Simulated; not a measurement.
**CH$_{5}$F$_{3}$Ti: molecular dynamics (part 1 of 3)**

System: CH$_{5}$F$_{3}$Ti.
Method: RKS revPBE-D4/def2-SVP.

It belongs to a series of runs on one base structure; here: dynamics from the highest image of the converged band. Figures and captions count atoms from 1; the log counts them from 0 in places.

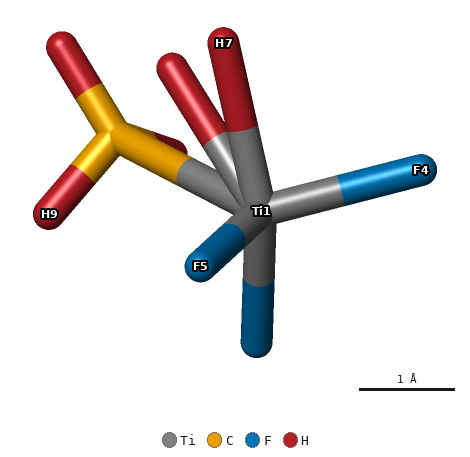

*The starting structure (stick view, seen at a tilt; atoms are numbered from 1 in the order of the input). Sticks mark near contacts.*

Bond lengths as drawn: C–H 1.11 Å, C–Ti 2.29 Å, F–Ti 1.75 to 1.78 Å and H–Ti 1.83 to 1.88 Å.

**Results in brief**

| quantity | value |
| --- | --- |
| outcome | finished |
| mean temperature over the second half | 953 K |
| trajectory | 200 steps, 100 fs |
| ensemble | nve |
| temperature in the input | 100.0 K |
| time step | 0.5 fs |
| potential energy (last step) | −32374.4916 eV |
| mean-field energy (last step) | −32374.1216 eV |
| largest force (length of the vector) (last step) | 2.276 eV/Å |
| hardware | 2 threads of Intel Xeon @ 2.90GHz (Ice Lake), 16 GiB of memory available, shared host |
| wall time | 6.4 min (CPU time 12 min) |
| peak memory | 0.2 GiB |

**Notes**

So short a trajectory is not equilibrated.

**Input file**
```yaml
crystal:
  periodic: [false, false, false]
  atoms:
    - { symbol: Ti, position_ang: [-0.853964, -0.654629, 0.115094] }
    - { symbol: C, position_ang: [1.036902, 0.568412, -0.320518] }
    - { symbol: F, position_ang: [-0.050747, -1.785682, -1.007343] }
    - { symbol: F, position_ang: [-1.081915, -1.641149, 1.551763] }
    - { symbol: F, position_ang: [-2.312365, -0.127522, -0.700055] }
    - { symbol: H, position_ang: [0.013054, 0.866463, 0.643963] }
    - { symbol: H, position_ang: [-0.814501, 0.855107, 1.227451] }
    - { symbol: H, position_ang: [1.463294, 1.534482, 0.01836] }
    - { symbol: H, position_ang: [0.836942, 0.628002, -1.410023] }
    - { symbol: H, position_ang: [1.7633, -0.243486, -0.11879] }
basis:
  gaussian: { orbitals: def2-SVP }
hamiltonian:
  xc: revpbe
  dispersion: d4
md:
  timestep: 0.5
  n_steps: 200
  ensemble: nve
  temperature: 100.0
  initial_velocities: maxwell_boltzmann
  seed: 4500
```

Command:
```bash
dft run input.yaml --threads 2 --pin off --max-ram 3072MiB --backend cpu --events-out ev --progress --plain --runs-dir out
```

**The program's output**
```
Engine: dft, x86_64-unknown-linux-gnu
Functional definition: revPBE
  parameter kappa = 1.245
  parameter beta = 0.06672455060314922
  exchange = pbe_x(kappa = kappa, mu = beta*pi^2/3)
  correlation = pbe_c(beta = beta)
1272 factors; their error is unknown
mean field evaluation 1: about -32361.4054 eV, gradient 7.7e1 eV
mean field evaluation 2: about -31966.3473 eV, gradient 4.6e2 eV
mean field evaluation 4: about -32367.2629 eV, gradient 5.9e1 eV
mean field evaluation 8: about -32373.0922 eV, gradient 6.8e-1 eV
mean field evaluation 16: about -32373.0460 eV, gradient 3.0e-3 eV
mean field -32373.04599034 eV, -1189.6874969062 hartree, gradient 7.8e-5 eV, S^2 0.000000; 0 other end points of the search recorded, 0 dependent functions left out
the calculation of the forces begins
reference -32373.04611189 eV, -1189.6875013730 hartree; 30, 30 occupied and 82, 82 virtual orbitals, 1272 factors
md step     0: t =     0.00 fs  T =   100.0 K  F+E_penalty+E_count = -32373.52550458 eV  E_kin = 0.103408 eV  conserved = -32373.42209658 eV  (30 SCF iters)
these checks for a lower state are left out or cut short: starts, cluster_reference, orbital_swaps, neighbouring_geometries, increment
1272 factors; their error is unknown
mean field -32373.04445010 eV, -1189.6874403034 hartree, gradient 2.6e-5 eV, S^2 0.000000; 0 other end points of the search recorded, 0 dependent functions left out
the calculation of the forces begins
reference -32373.04457171 eV, -1189.6874447726 hartree; 30, 30 occupied and 82, 82 virtual orbitals, 1272 factors
md step     1: t =     0.50 fs  T =    98.5 K  F+E_penalty+E_count = -32373.52393490 eV  E_kin = 0.101856 eV  conserved = -32373.42207868 eV  (34 SCF iters, 3 dispersion substeps)
[... from here on the SCF iterations and repeated set-up lines of each step are left out, up to the last step ...]
md step     2: t =     1.00 fs  T =    94.3 K  F+E_penalty+E_count = -32373.51955443 eV  E_kin = 0.097528 eV  conserved = -32373.42202680 eV  (35 SCF iters, 3 dispersion substeps)
md step     3: t =     1.50 fs  T =    88.2 K  F+E_penalty+E_count = -32373.51318422 eV  E_kin = 0.091229 eV  conserved = -32373.42195544 eV  (36 SCF iters, 3 dispersion substeps)
md step     4: t =     2.00 fs  T =    81.3 K  F+E_penalty+E_count = -32373.50595270 eV  E_kin = 0.084068 eV  conserved = -32373.42188493 eV  (36 SCF iters, 3 dispersion substeps)
md step     5: t =     2.50 fs  T =    74.6 K  F+E_penalty+E_count = -32373.49896604 eV  E_kin = 0.077129 eV  conserved = -32373.42183674 eV  (36 SCF iters, 3 dispersion substeps)
md step     6: t =     3.00 fs  T =    68.8 K  F+E_penalty+E_count = -32373.49298052 eV  E_kin = 0.071157 eV  conserved = -32373.42182344 eV  (36 SCF iters, 3 dispersion substeps)
md step     7: t =     3.50 fs  T =    64.2 K  F+E_penalty+E_count = -32373.48821025 eV  E_kin = 0.066366 eV  conserved = -32373.42184381 eV  (35 SCF iters, 3 dispersion substeps)
md step     8: t =     4.00 fs  T =    60.4 K  F+E_penalty+E_count = -32373.48434475 eV  E_kin = 0.062461 eV  conserved = -32373.42188402 eV  (35 SCF iters, 3 dispersion substeps)
md step     9: t =     4.50 fs  T =    56.9 K  F+E_penalty+E_count = -32373.48076142 eV  E_kin = 0.058837 eV  conserved = -32373.42192411 eV  (35 SCF iters, 3 dispersion substeps)
md step    10: t =     5.00 fs  T =    53.1 K  F+E_penalty+E_count = -32373.47683542 eV  E_kin = 0.054889 eV  conserved = -32373.42194603 eV  (35 SCF iters, 3 dispersion substeps)
md step    11: t =     5.50 fs  T =    48.6 K  F+E_penalty+E_count = -32373.47222069 eV  E_kin = 0.050280 eV  conserved = -32373.42194023 eV  (36 SCF iters, 3 dispersion substeps)
md step    12: t =     6.00 fs  T =    43.6 K  F+E_penalty+E_count = -32373.46700359 eV  E_kin = 0.045096 eV  conserved = -32373.42190756 eV  (36 SCF iters, 3 dispersion substeps)
md step    13: t =     6.50 fs  T =    38.5 K  F+E_penalty+E_count = -32373.46169344 eV  E_kin = 0.039836 eV  conserved = -32373.42185781 eV  (37 SCF iters, 3 dispersion substeps)
md step    14: t =     7.00 fs  T =    34.1 K  F+E_penalty+E_count = -32373.45707099 eV  E_kin = 0.035265 eV  conserved = -32373.42180601 eV  (36 SCF iters, 3 dispersion substeps)
md step    15: t =     7.50 fs  T =    31.1 K  F+E_penalty+E_count = -32373.45395295 eV  E_kin = 0.032186 eV  conserved = -32373.42176744 eV  (26 SCF iters, 3 dispersion substeps)
md step    16: t =     8.00 fs  T =    30.2 K  F+E_penalty+E_count = -32373.45294664 eV  E_kin = 0.031192 eV  conserved = -32373.42175427 eV  (26 SCF iters, 3 dispersion substeps)
md step    17: t =     8.50 fs  T =    31.4 K  F+E_penalty+E_count = -32373.45426057 eV  E_kin = 0.032489 eV  conserved = -32373.42177124 eV  (34 SCF iters, 3 dispersion substeps)
md step    18: t =     9.00 fs  T =    34.6 K  F+E_penalty+E_count = -32373.45762720 eV  E_kin = 0.035812 eV  conserved = -32373.42181485 eV  (27 SCF iters, 3 dispersion substeps)
md step    19: t =     9.50 fs  T =    39.2 K  F+E_penalty+E_count = -32373.46235993 eV  E_kin = 0.040486 eV  conserved = -32373.42187355 eV  (36 SCF iters, 3 dispersion substeps)
md step    20: t =    10.00 fs  T =    44.1 K  F+E_penalty+E_count = -32373.46753650 eV  E_kin = 0.045606 eV  conserved = -32373.42193061 eV  (36 SCF iters, 3 dispersion substeps)
md step    21: t =    10.50 fs  T =    48.6 K  F+E_penalty+E_count = -32373.47226366 eV  E_kin = 0.050295 eV  conserved = -32373.42196856 eV  (36 SCF iters, 3 dispersion substeps)
md step    22: t =    11.00 fs  T =    52.2 K  F+E_penalty+E_count = -32373.47595183 eV  E_kin = 0.053977 eV  conserved = -32373.42197453 eV  (36 SCF iters, 3 dispersion substeps)
md step    23: t =    11.50 fs  T =    54.7 K  F+E_penalty+E_count = -32373.47851562 eV  E_kin = 0.056571 eV  conserved = -32373.42194490 eV  (36 SCF iters, 3 dispersion substeps)
md step    24: t =    12.00 fs  T =    56.6 K  F+E_penalty+E_count = -32373.48042752 eV  E_kin = 0.058540 eV  conserved = -32373.42188797 eV  (35 SCF iters, 3 dispersion substeps)
md step    25: t =    12.50 fs  T =    58.8 K  F+E_penalty+E_count = -32373.48258791 eV  E_kin = 0.060766 eV  conserved = -32373.42182177 eV  (36 SCF iters, 3 dispersion substeps)
md step    26: t =    13.00 fs  T =    62.2 K  F+E_penalty+E_count = -32373.48604037 eV  E_kin = 0.064271 eV  conserved = -32373.42176897 eV  (36 SCF iters, 3 dispersion substeps)
md step    27: t =    13.50 fs  T =    67.6 K  F+E_penalty+E_count = -32373.49162302 eV  E_kin = 0.069875 eV  conserved = -32373.42174772 eV  (35 SCF iters, 3 dispersion substeps)
md step    28: t =    14.00 fs  T =    75.4 K  F+E_penalty+E_count = -32373.49968874 eV  E_kin = 0.077924 eV  conserved = -32373.42176504 eV  (36 SCF iters, 3 dispersion substeps)
md step    29: t =    14.50 fs  T =    85.3 K  F+E_penalty+E_count = -32373.50999961 eV  E_kin = 0.088185 eV  conserved = -32373.42181470 eV  (35 SCF iters, 3 dispersion substeps)
md step    30: t =    15.00 fs  T =    96.6 K  F+E_penalty+E_count = -32373.52182475 eV  E_kin = 0.099943 eV  conserved = -32373.42188180 eV  (35 SCF iters, 3 dispersion substeps)
md step    31: t =    15.50 fs  T =   108.5 K  F+E_penalty+E_count = -32373.53417493 eV  E_kin = 0.112224 eV  conserved = -32373.42195077 eV  (35 SCF iters, 3 dispersion substeps)
md step    32: t =    16.00 fs  T =   120.0 K  F+E_penalty+E_count = -32373.54605381 eV  E_kin = 0.124041 eV  conserved = -32373.42201254 eV  (36 SCF iters, 3 dispersion substeps)
md step    33: t =    16.50 fs  T =   130.1 K  F+E_penalty+E_count = -32373.55661539 eV  E_kin = 0.134548 eV  conserved = -32373.42206763 eV  (36 SCF iters, 3 dispersion substeps)
md step    34: t =    17.00 fs  T =   138.3 K  F+E_penalty+E_count = -32373.56517820 eV  E_kin = 0.143054 eV  conserved = -32373.42212420 eV  (34 SCF iters, 3 dispersion substeps)
md step    35: t =    17.50 fs  T =   144.0 K  F+E_penalty+E_count = -32373.57112552 eV  E_kin = 0.148935 eV  conserved = -32373.42219077 eV  (36 SCF iters, 3 dispersion substeps)
md step    36: t =    18.00 fs  T =   146.5 K  F+E_penalty+E_count = -32373.57379264 eV  E_kin = 0.151526 eV  conserved = -32373.42226712 eV  (34 SCF iters, 3 dispersion substeps)
md step    37: t =    18.50 fs  T =   145.2 K  F+E_penalty+E_count = -32373.57248012 eV  E_kin = 0.150145 eV  conserved = -32373.42233537 eV  (32 SCF iters, 3 dispersion substeps)
md step    38: t =    19.00 fs  T =   139.6 K  F+E_penalty+E_count = -32373.56671892 eV  E_kin = 0.144361 eV  conserved = -32373.42235743 eV  (33 SCF iters, 3 dispersion substeps)
md step    39: t =    19.50 fs  T =   130.1 K  F+E_penalty+E_count = -32373.55681120 eV  E_kin = 0.134525 eV  conserved = -32373.42228636 eV  (33 SCF iters, 3 dispersion substeps)
md step    40: t =    20.00 fs  T =   118.3 K  F+E_penalty+E_count = -32373.54446235 eV  E_kin = 0.122365 eV  conserved = -32373.42209768 eV  (33 SCF iters, 3 dispersion substeps)
md step    41: t =    20.50 fs  T =   107.6 K  F+E_penalty+E_count = -32373.53306067 eV  E_kin = 0.111237 eV  conserved = -32373.42182335 eV  (34 SCF iters, 3 dispersion substeps)
md step    42: t =    21.00 fs  T =   102.1 K  F+E_penalty+E_count = -32373.52710943 eV  E_kin = 0.105545 eV  conserved = -32373.42156469 eV  (34 SCF iters, 3 dispersion substeps)
md step    43: t =    21.50 fs  T =   105.6 K  F+E_penalty+E_count = -32373.53068551 eV  E_kin = 0.109236 eV  conserved = -32373.42144921 eV  (34 SCF iters, 3 dispersion substeps)
md step    44: t =    22.00 fs  T =   119.9 K  F+E_penalty+E_count = -32373.54556972 eV  E_kin = 0.124020 eV  conserved = -32373.42154978 eV  (34 SCF iters, 3 dispersion substeps)
md step    45: t =    22.50 fs  T =   143.5 K  F+E_penalty+E_count = -32373.57020147 eV  E_kin = 0.148371 eV  conserved = -32373.42183047 eV  (34 SCF iters, 3 dispersion substeps)
md step    46: t =    23.00 fs  T =   172.2 K  F+E_penalty+E_count = -32373.60021284 eV  E_kin = 0.178041 eV  conserved = -32373.42217141 eV  (35 SCF iters, 3 dispersion substeps)
md step    47: t =    23.50 fs  T =   200.9 K  F+E_penalty+E_count = -32373.63019100 eV  E_kin = 0.207742 eV  conserved = -32373.42244871 eV  (35 SCF iters, 3 dispersion substeps)
md step    48: t =    24.00 fs  T =   225.3 K  F+E_penalty+E_count = -32373.65553620 eV  E_kin = 0.232937 eV  conserved = -32373.42259970 eV  (35 SCF iters, 3 dispersion substeps)
md step    49: t =    24.50 fs  T =   242.6 K  F+E_penalty+E_count = -32373.67347340 eV  E_kin = 0.250844 eV  conserved = -32373.42262913 eV  (35 SCF iters, 3 dispersion substeps)
md step    50: t =    25.00 fs  T =   251.9 K  F+E_penalty+E_count = -32373.68307201 eV  E_kin = 0.260495 eV  conserved = -32373.42257715 eV  (35 SCF iters, 3 dispersion substeps)
md step    51: t =    25.50 fs  T =   253.6 K  F+E_penalty+E_count = -32373.68471596 eV  E_kin = 0.262233 eV  conserved = -32373.42248329 eV  (35 SCF iters, 3 dispersion substeps)
md step    52: t =    26.00 fs  T =   248.7 K  F+E_penalty+E_count = -32373.67954093 eV  E_kin = 0.257171 eV  conserved = -32373.42236989 eV  (34 SCF iters, 3 dispersion substeps)
md step    53: t =    26.50 fs  T =   238.7 K  F+E_penalty+E_count = -32373.66909481 eV  E_kin = 0.246851 eV  conserved = -32373.42224416 eV  (34 SCF iters, 3 dispersion substeps)
md step    54: t =    27.00 fs  T =   225.4 K  F+E_penalty+E_count = -32373.65521021 eV  E_kin = 0.233103 eV  conserved = -32373.42210769 eV  (34 SCF iters, 3 dispersion substeps)
md step    55: t =    27.50 fs  T =   210.8 K  F+E_penalty+E_count = -32373.63995799 eV  E_kin = 0.217994 eV  conserved = -32373.42196379 eV  (35 SCF iters, 3 dispersion substeps)
md step    56: t =    28.00 fs  T =   197.0 K  F+E_penalty+E_count = -32373.62556876 eV  E_kin = 0.203747 eV  conserved = -32373.42182226 eV  (32 SCF iters, 3 dispersion substeps)
md step    57: t =    28.50 fs  T =   186.2 K  F+E_penalty+E_count = -32373.61427061 eV  E_kin = 0.192575 eV  conserved = -32373.42169600 eV  (35 SCF iters, 3 dispersion substeps)
md step    58: t =    29.00 fs  T =   180.3 K  F+E_penalty+E_count = -32373.60806793 eV  E_kin = 0.186468 eV  conserved = -32373.42159944 eV  (34 SCF iters, 3 dispersion substeps)
md step    59: t =    29.50 fs  T =   180.8 K  F+E_penalty+E_count = -32373.60850267 eV  E_kin = 0.186957 eV  conserved = -32373.42154561 eV  (34 SCF iters, 3 dispersion substeps)
md step    60: t =    30.00 fs  T =   188.5 K  F+E_penalty+E_count = -32373.61644471 eV  E_kin = 0.194900 eV  conserved = -32373.42154421 eV  (34 SCF iters, 3 dispersion substeps)
md step    61: t =    30.50 fs  T =   203.4 K  F+E_penalty+E_count = -32373.63194084 eV  E_kin = 0.210339 eV  conserved = -32373.42160169 eV  (35 SCF iters, 3 dispersion substeps)
md step    62: t =    31.00 fs  T =   224.7 K  F+E_penalty+E_count = -32373.65413074 eV  E_kin = 0.232409 eV  conserved = -32373.42172143 eV  (34 SCF iters, 3 dispersion substeps)
md step    63: t =    31.50 fs  T =   250.8 K  F+E_penalty+E_count = -32373.68122714 eV  E_kin = 0.259323 eV  conserved = -32373.42190376 eV  (35 SCF iters, 3 dispersion substeps)
md step    64: t =    32.00 fs  T =   278.9 K  F+E_penalty+E_count = -32373.71055860 eV  E_kin = 0.288414 eV  conserved = -32373.42214455 eV  (34 SCF iters, 3 dispersion substeps)
md step    65: t =    32.50 fs  T =   305.8 K  F+E_penalty+E_count = -32373.73869433 eV  E_kin = 0.316263 eV  conserved = -32373.42243101 eV  (34 SCF iters, 3 dispersion substeps)
md step    66: t =    33.00 fs  T =   327.8 K  F+E_penalty+E_count = -32373.76171682 eV  E_kin = 0.338985 eV  conserved = -32373.42273196 eV  (34 SCF iters, 3 dispersion substeps)
md step    67: t =    33.50 fs  T =   341.2 K  F+E_penalty+E_count = -32373.77577019 eV  E_kin = 0.352787 eV  conserved = -32373.42298352 eV  (34 SCF iters, 3 dispersion substeps)
md step    68: t =    34.00 fs  T =   343.3 K  F+E_penalty+E_count = -32373.77803944 eV  E_kin = 0.354955 eV  conserved = -32373.42308396 eV  (34 SCF iters, 3 dispersion substeps)
md step    69: t =    34.50 fs  T =   333.9 K  F+E_penalty+E_count = -32373.76817834 eV  E_kin = 0.345263 eV  conserved = -32373.42291581 eV  (35 SCF iters, 3 dispersion substeps)
md step    70: t =    35.00 fs  T =   316.6 K  F+E_penalty+E_count = -32373.74980279 eV  E_kin = 0.327381 eV  conserved = -32373.42242156 eV  (35 SCF iters, 3 dispersion substeps)
md step    71: t =    35.50 fs  T =   299.1 K  F+E_penalty+E_count = -32373.73102974 eV  E_kin = 0.309320 eV  conserved = -32373.42171022 eV  (35 SCF iters, 3 dispersion substeps)
md step    72: t =    36.00 fs  T =   291.7 K  F+E_penalty+E_count = -32373.72271918 eV  E_kin = 0.301625 eV  conserved = -32373.42109389 eV  (34 SCF iters, 3 dispersion substeps)
md step    73: t =    36.50 fs  T =   302.7 K  F+E_penalty+E_count = -32373.73399527 eV  E_kin = 0.313060 eV  conserved = -32373.42093480 eV  (35 SCF iters, 3 dispersion substeps)
md step    74: t =    37.00 fs  T =   334.4 K  F+E_penalty+E_count = -32373.76710994 eV  E_kin = 0.345747 eV  conserved = -32373.42136297 eV  (35 SCF iters, 3 dispersion substeps)
md step    75: t =    37.50 fs  T =   380.4 K  F+E_penalty+E_count = -32373.81552995 eV  E_kin = 0.393380 eV  conserved = -32373.42215040 eV  (31 SCF iters, 3 dispersion substeps)
md step    76: t =    38.00 fs  T =   429.6 K  F+E_penalty+E_count = -32373.86713023 eV  E_kin = 0.444237 eV  conserved = -32373.42289322 eV  (35 SCF iters, 3 dispersion substeps)
md step    77: t =    38.50 fs  T =   470.7 K  F+E_penalty+E_count = -32373.91007609 eV  E_kin = 0.486774 eV  conserved = -32373.42330165 eV  (34 SCF iters, 3 dispersion substeps)
md step    78: t =    39.00 fs  T =   497.0 K  F+E_penalty+E_count = -32373.93728480 eV  E_kin = 0.513962 eV  conserved = -32373.42332248 eV  (34 SCF iters, 3 dispersion substeps)
md step    79: t =    39.50 fs  T =   507.2 K  F+E_penalty+E_count = -32373.94750672 eV  E_kin = 0.524436 eV  conserved = -32373.42307083 eV  (34 SCF iters, 3 dispersion substeps)
md step    80: t =    40.00 fs  T =   504.0 K  F+E_penalty+E_count = -32373.94383520 eV  E_kin = 0.521133 eV  conserved = -32373.42270269 eV  (35 SCF iters, 3 dispersion substeps)
md step    81: t =    40.50 fs  T =   492.3 K  F+E_penalty+E_count = -32373.93143620 eV  E_kin = 0.509100 eV  conserved = -32373.42233602 eV  (35 SCF iters, 3 dispersion substeps)
md step    82: t =    41.00 fs  T =   477.4 K  F+E_penalty+E_count = -32373.91572127 eV  E_kin = 0.493689 eV  conserved = -32373.42203213 eV  (35 SCF iters, 3 dispersion substeps)
md step    83: t =    41.50 fs  T =   463.7 K  F+E_penalty+E_count = -32373.90132472 eV  E_kin = 0.479516 eV  conserved = -32373.42180846 eV  (35 SCF iters, 3 dispersion substeps)
```
